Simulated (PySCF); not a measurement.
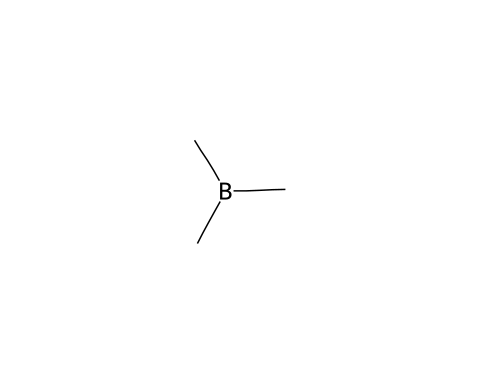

(Drawn from a calculation with PySCF.)

Give its SMILES.

CB(C)C

What is the molecular formula?

C3H9B.

Run time: the TDDFT CAM-B3LYP/def2-SVPD run behind this (13 atoms in its input) needed 13 s (wall time) on one thread (processor not recorded).
